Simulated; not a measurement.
# GeHCl$_{2}$F: molecular dynamics (part 3 of 3)

The same run, continued: GeHCl$_{2}$F; RKS B3LYP-D4/def2-SVP. It belongs to a series of runs on one base structure; here: dynamics from the start.

Geometry of the input (Å):
```
Ge -0.0049  -0.0091  -0.0573
F  0.0160  0.0270  1.6740
Cl 2.0381  0.0238  -0.7081
Cl -0.9977  1.7766  -0.7086
H  -0.7336  -1.2716  -0.5148
```

### Log, continued
```
md step   217: t =   217.00 fs  T =   219.3 K  F+E_penalty+E_count = -84284.63601451 eV  E_kin = 0.085057 eV  conserved = -84284.74157560 eV  (28 SCF iters, 3 dispersion substeps)
md step   218: t =   218.00 fs  T =   206.8 K  F+E_penalty+E_count = -84284.63090394 eV  E_kin = 0.080206 eV  conserved = -84284.74158698 eV  (24 SCF iters, 3 dispersion substeps)
md step   219: t =   219.00 fs  T =   203.6 K  F+E_penalty+E_count = -84284.62941042 eV  E_kin = 0.078949 eV  conserved = -84284.74161371 eV  (28 SCF iters, 3 dispersion substeps)
md step   220: t =   220.00 fs  T =   208.7 K  F+E_penalty+E_count = -84284.63112148 eV  E_kin = 0.080913 eV  conserved = -84284.74162896 eV  (24 SCF iters, 3 dispersion substeps)
md step   221: t =   221.00 fs  T =   221.5 K  F+E_penalty+E_count = -84284.63580369 eV  E_kin = 0.085890 eV  conserved = -84284.74161559 eV  (24 SCF iters, 3 dispersion substeps)
md step   222: t =   222.00 fs  T =   242.6 K  F+E_penalty+E_count = -84284.64366384 eV  E_kin = 0.094093 eV  conserved = -84284.74157978 eV  (24 SCF iters, 3 dispersion substeps)
md step   223: t =   223.00 fs  T =   273.5 K  F+E_penalty+E_count = -84284.65524587 eV  E_kin = 0.106045 eV  conserved = -84284.74155257 eV  (24 SCF iters, 3 dispersion substeps)
md step   224: t =   224.00 fs  T =   314.9 K  F+E_penalty+E_count = -84284.67095538 eV  E_kin = 0.122127 eV  conserved = -84284.74157047 eV  (31 SCF iters, 3 dispersion substeps)
md step   225: t =   225.00 fs  T =   366.3 K  F+E_penalty+E_count = -84284.69050629 eV  E_kin = 0.142049 eV  conserved = -84284.74164852 eV  (31 SCF iters, 3 dispersion substeps)
md step   226: t =   226.00 fs  T =   424.6 K  F+E_penalty+E_count = -84284.71269893 eV  E_kin = 0.164639 eV  conserved = -84284.74176615 eV  (31 SCF iters, 3 dispersion substeps)
md step   227: t =   227.00 fs  T =   485.1 K  F+E_penalty+E_count = -84284.73571796 eV  E_kin = 0.188119 eV  conserved = -84284.74188541 eV  (28 SCF iters, 3 dispersion substeps)
md step   228: t =   228.00 fs  T =   543.3 K  F+E_penalty+E_count = -84284.75771815 eV  E_kin = 0.210665 eV  conserved = -84284.74197592 eV  (28 SCF iters, 3 dispersion substeps)
md step   229: t =   229.00 fs  T =   59
md step   243: t =   243.00 fs  T =   281.1 K  F+E_penalty+E_count = -84284.64871936 eV  E_kin = 0.109016 eV  conserved = -84284.74145294 eV  (29 SCF iters, 3 dispersion substeps)
md step   244: t =   244.00 fs  T =   277.0 K  F+E_penalty+E_count = -84284.64694898 eV  E_kin = 0.107415 eV  conserved = -84284.74144734 eV  (29 SCF iters, 3 dispersion substeps)
md step   245: t =   245.00 fs  T =   290.2 K  F+E_penalty+E_count = -84284.65193363 eV  E_kin = 0.112546 eV  conserved = -84284.74147120 eV  (29 SCF iters, 3 dispersion substeps)
md step   246: t =   246.00 fs  T =   319.8 K  F+E_penalty+E_count = -84284.66328372 eV  E_kin = 0.124021 eV  conserved = -84284.74153492 eV  (29 SCF iters, 3 dispersion substeps)
md step   247: t =   247.00 fs  T =   363.1 K  F+E_penalty+E_count = -84284.67996766 eV  E_kin = 0.140812 eV  conserved = -84284.74163959 eV  (30 SCF iters, 3 dispersion substeps)
md step   248: t =   248.00 fs  T =   415.8 K  F+E_penalty+E_count = -84284.70029560 eV  E_kin = 0.161250 eV  conserved = -84284.74177156 eV  (30 SCF iters, 3 dispersion substeps)
md step   249: t =   249.00 fs  T =   472.5 K  F+E_penalty+E_count = -84284.72213255 eV  E_kin = 0.183225 eV  conserved = -84284.74190451 eV  (30 SCF iters, 3 dispersion substeps)
these checks for a lower state are left out or cut short: starts, cluster_reference, orbital_swaps, neighbouring_geometries, increment
866 factors; integrals over basis functions are off by at most 4.6e-4 eV
mean field -84284.51337557 eV, -3097.3987364571 hartree, gradient 9.5e-6 eV, S^2 0.000000; 0 other end points of the search recorded, 0 dependent functions left out
the calculation of the forces begins
reference -84284.51358229 eV, -3097.3987440540 hartree; 38, 38 occupied and 49, 49 virtual orbitals, 866 factors
866 factors; integrals over basis functions are off by at most 4.6e-4 eV
mean field evaluation 1824: about -84277.2382 eV, gradient 7.0e1 eV
mean field -84284.51337557 eV, -3097.3987364571 hartree, gradient 9.5e-6 eV, S^2 0.000000; 1 other end points of the search recorded, 0 dependent functions left out
the calculation of the forces begins
reference -84284.51358229 eV, -3097.3987440540 hartree; 38, 38 occupied and 49, 49 virtual orbitals, 866 factors
md step   250: t =   250.00 fs  T =   527.6 K  F+E_penalty+E_count = -84284.74330977 eV  E_kin = 0.204593 eV  conserved = -84284.74200816 eV  (26 SCF iters, 3 dispersion substeps)
```

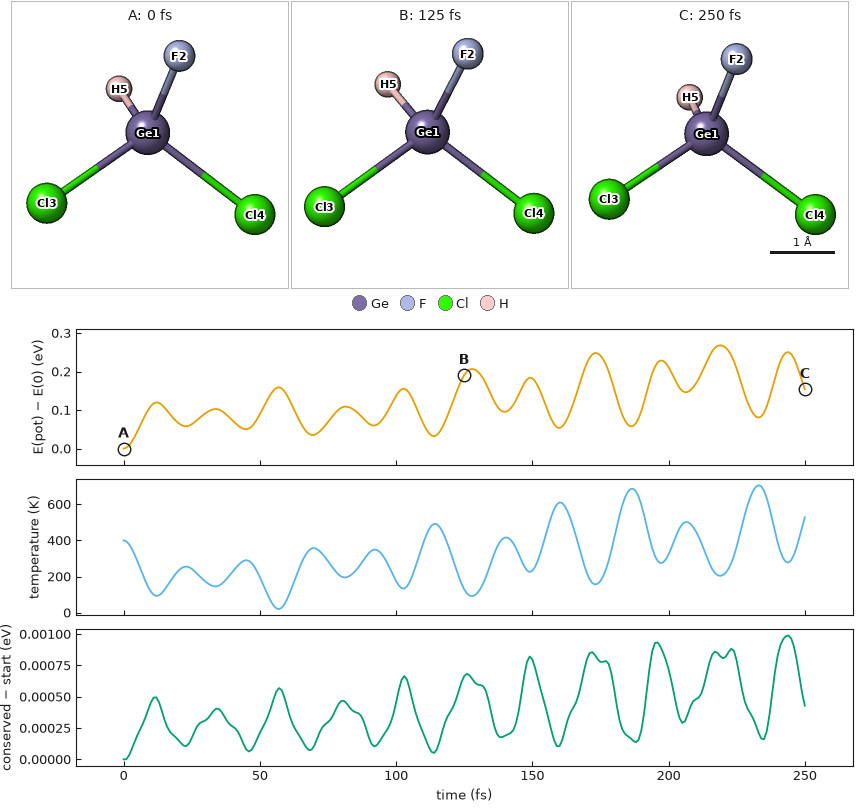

Figure 1. Frames of the molecular dynamics (ball-and-stick, seen at a tilt) above the curves, on which the letters mark them. The trajectory kept here has 251 frames over 250 fs. The temperature starts at 400 K, ranges from 20 to 705 K and averages 386 K over the second half. The potential energy ends 0.154 eV above its first value. The conserved quantity stays within 0.00099 eV. After an unweighted best fit of the last frame on the first, the root-mean-square displacement is 0.09 Å.

```
Total energy: -84284.74351649 eV, -3097.4071939800 hartree
Atom 0 at     0.017471    -0.004882    -0.067524 Å, force    -2.085984     0.291274    -0.754597 eV/Å
Atom 1 at     0.061536     0.031734     1.629830 Å, force    -0.088935    -0.098612     1.129053 eV/Å
Atom 2 at     1.982604     0.003715    -0.657450 Å, force     1.779038    -0.059506    -0.633165 eV/Å
Atom 3 at    -1.008438     1.781070    -0.711560 Å, force     0.140333     0.137972     0.062734 eV/Å
Atom 4 at    -0.874746    -1.114622    -0.626638 Å, force     0.255548    -0.271127     0.195976 eV/Å
Dipole moment:    -0.024873    -0.310126    -0.221547 e Å
```

### Trajectory as extended XYZ (Å, eV, eV/Å), 18 of the 251 frames kept, from step=0 to step=250
```
5
Properties=species:S:1:pos:R:3:forces:R:3 step=0 time_fs=0.0 energy=-84284.89755 temperature=400.0
Ge   -0.0049   -0.0091   -0.0573    0.0013   0.0015  -0.0111
F     0.0160    0.0270    1.6740    0.0003   0.0017   0.0074
Cl    2.0381    0.0238   -0.7081    0.0013   0.0001   0.0015
Cl   -0.9977    1.7766   -0.7086   -0.0004   0.0002   0.0022
H    -0.7336   -1.2716   -0.5148   -0.0025  -0.0034  -0.0001
5
Properties=species:S:1:pos:R:3:forces:R:3 step=15 time_fs=15.0 energy=-84284.79097 temperature=126.8
Ge    0.0163    0.0044   -0.0553   -1.5328   0.0477  -1.3144
F     0.0527   -0.0010    1.6276   -0.0074   0.0515   1.6924
Cl    1.9956    0.0098   -0.6766    1.2818  -0.0022  -0.4682
Cl   -1.0156    1.7750   -0.7186    0.1211   0.1004   0.0800
H    -0.8266   -1.1687   -0.5447    0.1373  -0.1973   0.0102
5
Properties=species:S:1:pos:R:3:forces:R:3 step=29 time_fs=29.0 energy=-84284.81138 temperature=185.7
Ge    0.0010    0.0158   -0.0780   -0.3536  -0.3339   1.7142
F     0.0841   -0.0208    1.7101   -0.2476   0.1877  -1.3963
Cl    2.0169   -0.0027   -0.6694    0.7826   0.1561  -0.3364
Cl   -1.0269    1.7779   -0.7240    0.0338   0.0137   0.0693
H    -0.6689   -1.2753   -0.5236   -0.2152  -0.0237  -0.0509
5
Properties=species:S:1:pos:R:3:forces:R:3 step=44 time_fs=44.0 energy=-84284.84633 temperature=286.3
Ge   -0.0266    0.0164   -0.0648    1.0421  -0.2590   0.4319
F     0.0928   -0.0229    1.6822   -0.2522   0.1818  -0.5284
Cl    2.0804   -0.0082   -0.6801   -0.7385   0.1147   0.0652
Cl   -1.0367    1.7827   -0.7256    0.0621   0.0264   0.0919
H    -0.7338   -1.2523   -0.5176   -0.1136  -0.0639  -0.0606
5
Properties=species:S:1:pos:R:3:forces:R:3 step=59 time_fs=59.0 energy=-84284.74851 temperature=46.1
Ge   -0.0303    0.0069   -0.0467    0.8865   0.2705  -2.3410
F     0.0761   -0.0055    1.6219   -0.0172   0.0611   2.0159
Cl    2.1064   -0.0072   -0.6886   -1.2038  -0.0024   0.2092
Cl   -1.0422    1.7889   -0.7213    0.2228  -0.0293   0.1471
H    -0.8750   -1.1562   -0.5380    0.1116  -0.2999  -0.0313
5
Properties=species:S:1:pos:R:3:forces:R:3 step=74 time_fs=74.0 energy=-84284.83743 temperature=305.5
Ge   -0.0095   -0.0008   -0.0775    0.4476   0.2257   1.4057
F     0.0506    0.0210    1.7099   -0.1537   0.0298  -1.4280
Cl    2.0650   -0.0049   -0.6863   -0.3078   0.1084   0.0002
Cl   -1.0352    1.7920   -0.7083    0.1942  -0.3036   0.0859
H    -0.6816   -1.2910   -0.5163   -0.1803  -0.0603  -0.0638
5
Properties=species:S:1:pos:R:3:forces:R:3 step=88 time_fs=88.0 energy=-84284.81947 temperature=289.3
Ge    0.0188   -0.0062   -0.0822   -1.0594   0.1861   1.5557
F     0.0123    0.0500    1.6912    0.0095  -0.0506  -1.0357
Cl    2.0084    0.0030   -0.6846    1.2266   0.1369  -0.3880
Cl   -1.0175    1.7802   -0.6906    0.0895  -0.1785  -0.0433
H    -0.6284   -1.3091   -0.5091   -0.2662  -0.0939  -0.0888
5
Properties=species:S:1:pos:R:3:forces:R:3 step=103 time_fs=103.0 energy=-84284.74213 temperature=133.2
Ge    0.0202   -0.0127   -0.0569   -1.0419   0.0724  -2.1172
F    -0.0313    0.0785    1.5999    0.1359  -0.0574   2.6785
Cl    2.0087    0.0188   -0.7038    0.9411  -0.0638  -0.2572
Cl   -0.9922    1.7589   -0.6735   -0.1108   0.4323  -0.2474
H    -0.8108   -1.1831   -0.5384    0.0757  -0.3836  -0.0568
5
Properties=species:S:1:pos:R:3:forces:R:3 step=118 time_fs=118.0 energy=-84284.82668 temperature=414.8
Ge   -0.0104   -0.0233   -0.0692    0.7702   0.0791   1.2690
F    -0.0626    0.0984    1.7048    0.1850  -0.2858  -1.1752
Cl    2.0637    0.0334   -0.7392   -0.5135  -0.0407   0.2547
Cl   -0.9717    1.7589   -0.6699   -0.2977   0.3960  -0.3165
H    -0.6733   -1.3125   -0.5128   -0.1440  -0.1486  -0.0319
5
Properties=species:S:1:pos:R:3:forces:R:3 step=132 time_fs=132.0 energy=-84284.71623 temperature=163.0
Ge   -0.0268   -0.0365   -0.0606    1.4583   0.5341   1.5423
F    -0.0756    0.0914    1.7371    0.1671  -0.2403  -1.7207
Cl    2.0962    0.0457   -0.7628   -1.1695  -0.0453   0.4786
Cl   -0.9662    1.7799   -0.6834   -0.1353  -0.1628  -0.1556
H    -0.5780   -1.3965   -0.4345   -0.3207  -0.0857  -0.1446
5
Properties=species:S:1:pos:R:3:forces:R:3 step=147 time_fs=147.0 energy=-84284.72830 temperature=257.1
Ge   -0.0098   -0.0427   -0.0210    0.4214   0.9072  -3.0726
F    -0.0709    0.0580    1.6329    0.1692   0.0160   2.6155
Cl    2.0664    0.0560   -0.7619   -0.8510  -0.2152   0.4484
Cl   -0.9671    1.7960   -0.7083    0.1864  -0.4278   0.1022
H    -0.8121   -1.2459   -0.4785    0.0741  -0.2802  -0.0934
5
Properties=species:S:1:pos:R:3:forces:R:3 step=162 time_fs=162.0 energy=-84284.83075 temperature=587.9
Ge    0.0170   -0.0281   -0.0435   -1.2348   0.7000   0.6920
F    -0.0452    0.0164    1.7142    0.1736  -0.0838  -0.7766
Cl    1.9877    0.0553   -0.7355    0.9864  -0.0774  -0.1388
Cl   -0.9587    1.7885   -0.7301    0.1074  -0.2742   0.1801
H    -0.7544   -1.2299   -0.5522   -0.0326  -0.2645   0.0433
5
Properties=species:S:1:pos:R:3:forces:R:3 step=176 time_fs=176.0 energy=-84284.66548 temperature=201.8
Ge    0.0112   -0.0014   -0.0614   -1.2090  -0.5692   2.6513
F    -0.0031   -0.0292    1.7633    0.0200   0.2263  -2.0525
Cl    1.9587    0.0503   -0.7150    1.8780   0.1284  -0.4776
Cl   -0.9455    1.7666   -0.7430   -0.3141   0.2028  -0.0030
H    -0.5729   -1.3475   -0.4561   -0.3749   0.0117  -0.1183
5
Properties=species:S:1:pos:R:3:forces:R:3 step=191 time_fs=191.0 energy=-84284.77669 temperature=540.1
Ge   -0.0279    0.0103   -0.0225    0.4692  -0.7001  -2.2226
F     0.0482   -0.0585    1.6423    0.0372   0.1798   2.2825
Cl    2.0210    0.0496   -0.7152   -0.1947  -0.0982   0.0771
Cl   -0.9481    1.7552   -0.7572   -0.3846   0.7307  -0.0447
H    -0.8289   -1.2091   -0.4682    0.0729  -0.1121  -0.0923
5
Properties=species:S:1:pos:R:3:forces:R:3 step=206 time_fs=206.0 energy=-84284.75140 temperature=500.6
Ge   -0.0585    0.0008   -0.0285    1.5020   0.0528  -0.5921
F     0.1031   -0.0681    1.6950   -0.2692   0.1342  -0.1053
Cl    2.0813    0.0440   -0.7128   -1.3133  -0.1491   0.3438
Cl   -0.9726    1.7834   -0.7730   -0.0511   0.2452   0.2337
H    -0.9130   -1.1414   -0.5618    0.1316  -0.2831   0.1199
5
Properties=species:S:1:pos:R:3:forces:R:3 step=221 time_fs=221.0 energy=-84284.63580 temperature=221.5
Ge   -0.0493   -0.0114   -0.0585    1.5200   0.3741   1.8941
F     0.1309   -0.0611    1.7676   -0.5260   0.3128  -2.2780
Cl    2.0695    0.0302   -0.6915   -0.9526   0.0279   0.1302
Cl   -1.0014    1.8245   -0.7756    0.2458  -0.7971   0.4144
H    -0.6705   -1.3538   -0.4226   -0.2872   0.0823  -0.1608
5
Properties=species:S:1:pos:R:3:forces:R:3 step=235 time_fs=235.0 energy=-84284.80488 temperature=675.8
Ge   -0.0057   -0.0158   -0.0483   -0.9144   0.5192  -1.1978
F     0.1078   -0.0249    1.6441   -0.1623   0.1667   1.2137
Cl    2.0098    0.0174   -0.6648    0.6226   0.0136  -0.3675
Cl   -1.0160    1.8249   -0.7557    0.4325  -0.8500   0.4122
H    -0.7648   -1.2833   -0.4663    0.0215   0.1504  -0.0605
5
Properties=species:S:1:pos:R:3:forces:R:3 step=250 time_fs=250.0 energy=-84284.74331 temperature=527.6
Ge    0.0175   -0.0049   -0.0675   -2.0860   0.2913  -0.7546
F     0.0615    0.0317    1.6298   -0.0889  -0.0986   1.1291
Cl    1.9826    0.0037   -0.6574    1.7790  -0.0595  -0.6332
Cl   -1.0084    1.7811   -0.7116    0.1403   0.1380   0.0627
H    -0.8747   -1.1146   -0.6266    0.2555  -0.2711   0.1960
```

### Summary

```csv
quantity,value
outcome,finished
mean temperature over the second half,386 K
trajectory,"250 steps, 250 fs"
ensemble,nvt_nose_hoover
temperature in the input,400.0 K
time step,1.0 fs
potential energy (last step),−84284.7435 eV
mean-field energy (last step),−84284.5136 eV
largest force (length of the vector) (last step),2.237 eV/Å
wall time,8.8 min (CPU time 17 min)
peak memory,0.18 GiB
```

### Notes

So short a trajectory is not equilibrated.

Hardware used: 2 threads of Arm Neoverse V1. The host was shared with other jobs. The program was a development build.
